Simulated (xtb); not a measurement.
# C2H6FGaO2 (SMILES C[O][Ga]([F])[O]C): GFN1-xTB

What is the vertical singlet–triplet gap of C2H6FGaO2 at GFN1-xTB? 

The calculation is run with xtb 6.7.1.

17 further runs of the same task are left out: 17 set aside as unsound or not needed.

### 1 The structure to begin with

The species is C2H6FGaO2 (12 atoms), meant as a singlet with charge 0. SMILES: `C[O][Ga]([F])[O]C`. Geometry: a GFN2-xTB relaxation, a rough one for these elements and not checked as a minimum. This is one conformer, not always the lowest.

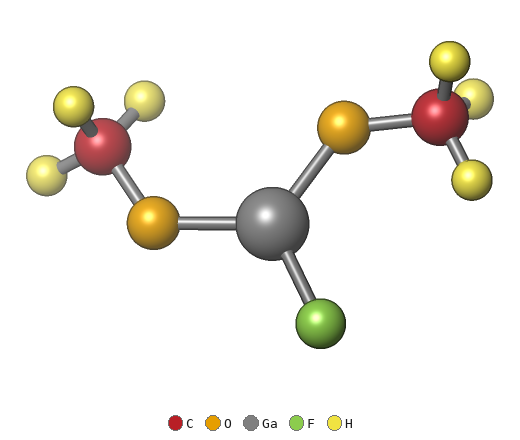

The structure, seen from a chosen angle (carbon red, oxygen amber, gallium grey, fluorine green, hydrogen yellow).

### 2 Energy and forces at GFN1-xTB

Contents of mol.xyz:

```xyz
12

C      0.01775000    -2.45240000     0.36250000
O      0.19981000    -1.05257000     0.22856000
Ga    -0.88580000     0.14193000    -0.49730000
F     -2.40213000    -0.38667000    -1.19647000
O     -0.47201000     1.85091000    -0.56406000
C      0.67748000     2.45662000     0.01094000
H     -0.90128000    -2.80536000    -0.11277000
H      0.87047000    -2.95066000    -0.10382000
H     -0.01844000    -2.69694000     1.42621000
H      0.91944000     3.31689000    -0.61786000
H      0.45844000     2.79611000     1.02529000
H      1.53627000     1.78215000     0.03877000
```

Command:

```console
$ xtb mol.xyz --chrg 0 --uhf 0 --grad --json --gfn 1 > mol.out
```

Log:

```text
* xtb version 6.7.1
[...]
          :  # basis functions                  42          :
[...]
          :  # electrons                        36          :
[...]
          :  Hamiltonian                  GFN1-xTB          :
[...]
          :  net charge                          0          :
          :  unpaired electrons                  0          :
[...]
   *** convergence criteria satisfied after 10 iterations ***
[...]
         ::                     SUMMARY                     ::
         :::::::::::::::::::::::::::::::::::::::::::::::::::::
         :: total energy             -23.392816007940 Eh    ::
         :: gradient norm              0.029506261278 Eh/a0 ::
         :: HOMO-LUMO gap              5.532178429013 eV    ::
         ::.................................................::
         :: SCC energy               -23.521502493810 Eh    ::
         :: -> electrostatic           0.111037032531 Eh    ::
         :: repulsion energy           0.131716893088 Eh    ::
         :: dispersion energy         -0.003030407218 Eh    ::
         :: halogen bond corr.         0.000000000000 Eh    ::
         :: add. restraining           0.000000000000 Eh    ::
         :: total charge              -0.000000000000 e     ::
         :::::::::::::::::::::::::::::::::::::::::::::::::::::
[...]
        18        2.0000           -0.4534600             -12.3393 (HOMO)
        19                         -0.2501562              -6.8071 (LUMO)
[...]
     #   Z sym  total        # sym  WBO       # sym  WBO       # sym  WBO
 ---------------------------------------------------------------------------
     1   6 C    3.926 --     9 H    0.979     8 H    0.979     7 H    0.969
                             2 O    0.944
     2   8 O    2.187 --     3 Ga   1.062     1 C    0.944
     3  31 Ga   3.309 --     5 O    1.081     2 O    1.062     4 F    1.010
     4   9 F    1.150 --     3 Ga   1.010
     5   8 O    2.196 --     3 Ga   1.081     6 C    0.941
     6   6 C    3.925 --    11 H    0.978    10 H    0.977    12 H    0.970
                             5 O    0.941
     7   1 H    1.006 --     1 C    0.969
     8   1 H    1.015 --     1 C    0.979
     9   1 H    1.014 --     1 C    0.979
    10   1 H    1.016 --     6 C    0.977
    11   1 H    1.012 --     6 C    0.978
[...]
          | TOTAL ENERGY              -23.392816007940 Eh   |
          | GRADIENT NORM               0.029506261278 Eh/α |
          | HOMO-LUMO GAP               5.532178429013 eV   |
           -------------------------------------------------
[...]
```

Standard error:

```text
normal termination of xtb
```

It took 0.034 s on 1 thread of Intel Xeon Platinum 8488C (Sapphire Rapids), shared host.

### 3 The triplet at the same level

Contents of input.xyz:

```xyz
12
C2H6FGaO2
C      0.01775    -2.45240     0.36250
O      0.19981    -1.05257     0.22856
Ga    -0.88580     0.14193    -0.49730
F     -2.40213    -0.38667    -1.19647
O     -0.47201     1.85091    -0.56406
C      0.67748     2.45662     0.01094
H     -0.90128    -2.80536    -0.11277
H      0.87047    -2.95066    -0.10382
H     -0.01844    -2.69694     1.42621
H      0.91944     3.31689    -0.61786
H      0.45844     2.79611     1.02529
H      1.53627     1.78215     0.03877
```

Command:

```console
$ xtb input.xyz --gfn 1 --grad --json --uhf 2 | tee out.txt
```

Log:

```text
* xtb version 6.7.1
[...]
          :  # basis functions                  42          :
[...]
          :  # electrons                        36          :
[...]
          :  Hamiltonian                  GFN1-xTB          :
[...]
          :  net charge                          0          :
          :  unpaired electrons                  2          :
[...]
   *** convergence criteria satisfied after 22 iterations ***
[...]
         ::                     SUMMARY                     ::
         :::::::::::::::::::::::::::::::::::::::::::::::::::::
         :: total energy             -23.171603122838 Eh    ::
         :: gradient norm              0.167657151441 Eh/a0 ::
         :: HOMO-LUMO gap              1.802143589405 eV    ::
         ::.................................................::
         :: SCC energy               -23.300289608708 Eh    ::
         :: -> electrostatic           0.102730775469 Eh    ::
         :: repulsion energy           0.131716893088 Eh    ::
         :: dispersion energy         -0.003030407218 Eh    ::
         :: halogen bond corr.         0.000000000000 Eh    ::
         :: add. restraining           0.000000000000 Eh    ::
         :: total charge               0.000000000002 e     ::
         :::::::::::::::::::::::::::::::::::::::::::::::::::::
[...]
        19        1.0000           -0.2223675              -6.0509 (HOMO)
        20                         -0.1561399              -4.2488 (LUMO)
[...]
     #   Z sym  total        # sym  WBO       # sym  WBO       # sym  WBO
 ---------------------------------------------------------------------------
     1   6 C    3.882 --     2 O    1.005     9 H    0.950     8 H    0.940
                             7 H    0.930
     2   8 O    1.939 --     1 C    1.005     3 Ga   0.772
     3  31 Ga   2.424 --     4 F    0.811     5 O    0.778     2 O    0.772
     4   9 F    0.971 --     3 Ga   0.811
     5   8 O    1.960 --     6 C    1.009     3 Ga   0.778
     6   6 C    3.880 --     5 O    1.009    12 H    0.954    10 H    0.941
                            11 H    0.924
     7   1 H    0.968 --     1 C    0.930
     8   1 H    0.978 --     1 C    0.940
     9   1 H    0.981 --     1 C    0.950
    10   1 H    0.982 --     6 C    0.941
    11   1 H    0.959 --     6 C    0.924
[...]
          | TOTAL ENERGY              -23.171603122838 Eh   |
          | GRADIENT NORM               0.167657151441 Eh/α |
          | HOMO-LUMO GAP               1.802143589405 eV   |
           -------------------------------------------------
[...]
```

Standard error:

```text
normal termination of xtb
```

Wall time 0.038 s (1 thread of Intel Xeon Platinum 8488C (Sapphire Rapids), shared host).

### 4 Outcome

Level: GFN1-xTB.

```
                                        quantity         value
                           singlet: total energy  -23.39282 Eh
                          singlet: dipole moment        2.81 D
                            singlet: HOMO energy     -12.34 eV
                            singlet: LUMO energy      -6.81 eV
                          singlet: HOMO–LUMO gap       5.53 eV
                      singlet: dispersion energy  -7.96 kJ/mol
               singlet: largest force on an atom    0.905 eV/Å
                           triplet: total energy  -23.17160 Eh
                          triplet: dipole moment        5.13 D
            triplet: HOMO energy (partly filled)      -6.05 eV
                            triplet: LUMO energy      -4.25 eV
                      triplet: dispersion energy  -7.96 kJ/mol
               triplet: largest force on an atom    5.337 eV/Å
vertical energy of the triplet above the singlet      6.020 eV
```

**Reading.** The method runs without spin polarisation, so open shells lack the exchange term that lowers high spin: such gaps come out too high and can have the wrong sign. The largest force (singlet) is 0.90 eV/Å: the shape isn't a stationary point for this species at this level. At this shape the triplet lies 6.02 eV (581 kJ/mol) above the singlet. Mulliken charges (singlet) run from -0.49 on O2 to +0.76 on Ga3.
